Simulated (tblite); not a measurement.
# Geometry relaxation, with input and output: TiBrCl₃

System: TiBrCl₃.
Method: GFN2-xTB geometry optimisation, gas phase (tblite 0.8.0).

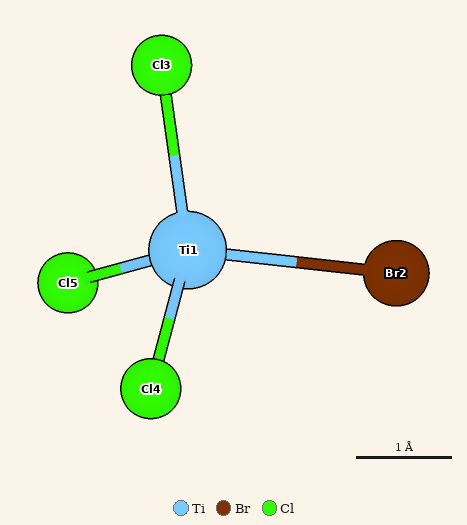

The structure as given in the input (ball-and-stick view, seen at a tilt; atoms are numbered from 1 in the order of the input). Sticks mark near contacts. Bond lengths as drawn: Br–Ti 2.32 Å and Cl–Ti 2.11 to 2.14 Å.

Input file
```
{"job": {"kind": "relax", "xc": "GFN2-xTB", "basis": "xTB"}, "charge": 0, "multiplicity": 1}
Ti     0.016200    -0.005500    -0.065400
Br    -0.001400    -0.007200     2.251600
Cl     2.012300     0.002100    -0.743300
Cl    -1.008900     1.747100    -0.742500
Cl    -1.001000    -1.730800    -0.734700
```

The first line tells a small driver script what to run in tblite; the rest is the geometry in Å.

Run as:
```bash
OMP_NUM_THREADS=1 python <driver script> task.json out
```

Log
```
step      E/eV     max force
  0    -533.16420    0.489
  1    -533.16918    0.285
  2    -533.17194    0.038
  3    -533.17199    0.033
  4    -533.17219    0.035
  5    -533.17223    0.036
  6    -533.17233    0.028
  7    -533.17243    0.027
  8    -533.17250    0.016
  9    -533.17252    0.007
```

Trajectory as extended XYZ (Å, eV, eV/Å), 10 frames, from step=0 to step=9
```
5
Properties=species:S:1:pos:R:3:forces:R:3 step=0 energy=-533.16420
Ti    0.0162   -0.0055   -0.0654   -0.2260   0.2750  -0.3360
Br   -0.0014   -0.0072    2.2516    0.0100   0.0050   0.2460
Cl    2.0123    0.0021   -0.7433    0.0080  -0.0030  -0.0090
Cl   -1.0089    1.7471   -0.7425    0.1830  -0.2990   0.1070
Cl   -1.0010   -1.7308   -0.7347    0.0240   0.0220  -0.0090
5
Properties=species:S:1:pos:R:3:forces:R:3 step=1 energy=-533.16918
Ti    0.0130   -0.0016   -0.0702   -0.1400   0.1690  -0.1820
Br   -0.0013   -0.0072    2.2551    0.0090   0.0060   0.1320
Cl    2.0124    0.0021   -0.7434   -0.0110  -0.0010  -0.0040
Cl   -1.0063    1.7428   -0.7409    0.1210  -0.1940   0.0650
Cl   -1.0006   -1.7305   -0.7349    0.0210   0.0200  -0.0110
5
Properties=species:S:1:pos:R:3:forces:R:3 step=2 energy=-533.17194
Ti    0.0080    0.0045   -0.0768   -0.0010  -0.0120   0.0310
Br   -0.0009   -0.0069    2.2598    0.0080   0.0080  -0.0140
Cl    2.0120    0.0021   -0.7436   -0.0380   0.0010   0.0020
Cl   -1.0019    1.7359   -0.7386    0.0150  -0.0140  -0.0050
Cl   -0.9999   -1.7298   -0.7353    0.0160   0.0170  -0.0150
5
Properties=species:S:1:pos:R:3:forces:R:3 step=3 energy=-533.17199
Ti    0.0080    0.0043   -0.0763   -0.0040  -0.0080   0.0240
Br   -0.0008   -0.0068    2.2596    0.0080   0.0080  -0.0050
Cl    2.0114    0.0021   -0.7435   -0.0330   0.0010   0.0010
Cl   -1.0017    1.7357   -0.7387    0.0160  -0.0150  -0.0040
Cl   -0.9996   -1.7295   -0.7355    0.0140   0.0140  -0.0150
5
Properties=species:S:1:pos:R:3:forces:R:3 step=4 energy=-533.17219
Ti    0.0074    0.0035   -0.0737   -0.0120  -0.0010   0.0000
Br    0.0001   -0.0059    2.2590    0.0060   0.0060   0.0340
Cl    2.0075    0.0022   -0.7434   -0.0020   0.0010  -0.0070
Cl   -0.9998    1.7337   -0.7391    0.0060   0.0000  -0.0080
Cl   -0.9980   -1.7278   -0.7372    0.0010  -0.0060  -0.0190
5
Properties=species:S:1:pos:R:3:forces:R:3 step=5 energy=-533.17223
Ti    0.0070    0.0034   -0.0732   -0.0090  -0.0030   0.0030
Br    0.0004   -0.0056    2.2595    0.0060   0.0060   0.0350
Cl    2.0066    0.0022   -0.7435    0.0030   0.0010  -0.0080
Cl   -0.9992    1.7332   -0.7393    0.0010   0.0060  -0.0100
Cl   -0.9976   -1.7275   -0.7379   -0.0010  -0.0100  -0.0190
5
Properties=species:S:1:pos:R:3:forces:R:3 step=6 energy=-533.17233
Ti    0.0057    0.0029   -0.0715   -0.0010  -0.0070   0.0130
Br    0.0015   -0.0045    2.2616    0.0040   0.0040   0.0270
Cl    2.0040    0.0023   -0.7440    0.0120   0.0000  -0.0090
Cl   -0.9975    1.7319   -0.7401   -0.0080   0.0200  -0.0130
Cl   -0.9964   -1.7269   -0.7404   -0.0070  -0.0180  -0.0170
5
Properties=species:S:1:pos:R:3:forces:R:3 step=7 energy=-533.17243
Ti    0.0045    0.0022   -0.0695    0.0040  -0.0050   0.0180
Br    0.0026   -0.0034    2.2644    0.0020   0.0020   0.0130
Cl    2.0018    0.0025   -0.7447    0.0150   0.0000  -0.0070
Cl   -0.9962    1.7312   -0.7412   -0.0110   0.0220  -0.0110
Cl   -0.9956   -1.7268   -0.7432   -0.0100  -0.0190  -0.0130
5
Properties=species:S:1:pos:R:3:forces:R:3 step=8 energy=-533.17250
Ti    0.0035    0.0014   -0.0675    0.0040   0.0010   0.0150
Br    0.0036   -0.0023    2.2673    0.0010   0.0010  -0.0010
Cl    2.0004    0.0026   -0.7456    0.0100   0.0000  -0.0030
Cl   -0.9953    1.7313   -0.7426   -0.0070   0.0120  -0.0040
Cl   -0.9950   -1.7272   -0.7461   -0.0070  -0.0130  -0.0060
5
Properties=species:S:1:pos:R:3:forces:R:3 step=9 energy=-533.17252
Ti    0.0035    0.0012   -0.0669    0.0010   0.0030   0.0060
Br    0.0038   -0.0021    2.2681    0.0000   0.0000  -0.0040
Cl    2.0006    0.0026   -0.7459    0.0040   0.0000   0.0000
Cl   -0.9955    1.7318   -0.7430   -0.0020   0.0020   0.0000
Cl   -0.9952   -1.7278   -0.7468   -0.0030  -0.0050  -0.0020
```

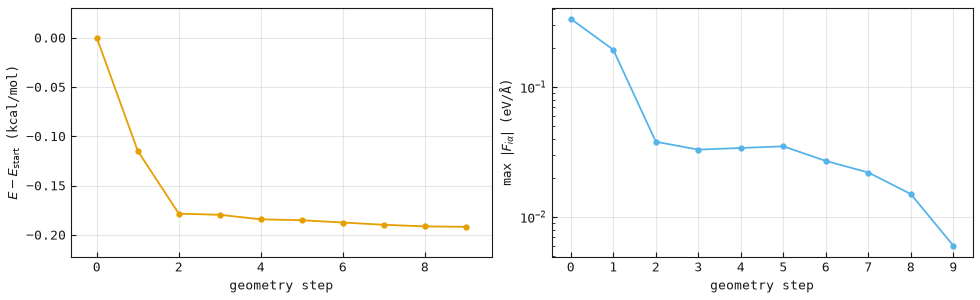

Progress of the relaxation, step by step (steps are counted from 0).

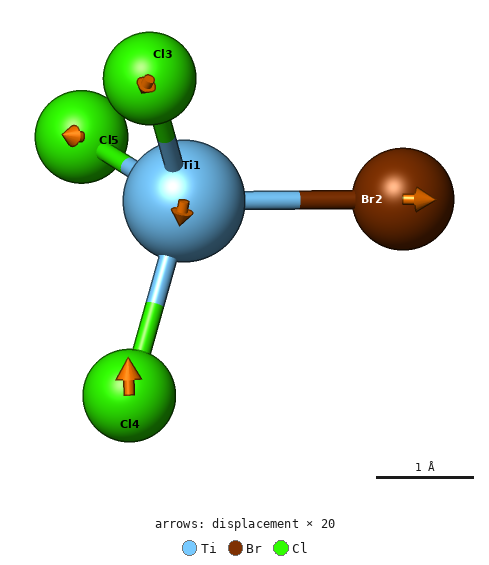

The starting structure with the displacements as orange arrows, magnified 20 times (ball-and-stick view, seen at a tilt). The two geometries are laid on each other by the best rigid fit. The largest move after the best rigid fit is that of Cl4, 0.020 Å. Largest moves by element: Cl 0.020 Å, Br 0.018 Å, Ti 0.014 Å. Among the contacts that change: Ti1–Cl4 2.140 → 2.110 Å, Ti1–Br2 2.317 → 2.335 Å. The energy falls by 0.19 kcal/mol in 9 geometry steps. Largest force component: 0.34 eV/Å at the start, 0.006 eV/Å at the end. (Atoms are counted from 1 in the order of the input.)

Key numbers

```csv
quantity,value
outcome,converged
total energy,−533.1725 eV
hardware,"1 CPU thread, shared host"
peak memory,0.18 GiB
```

Time and hardware: the GFN2-xTB geometry optimisation behind this (5 atoms in its input) needed 0.05 s (wall time) on one thread of Intel Xeon 6975P-C. The machine was shared with other jobs.
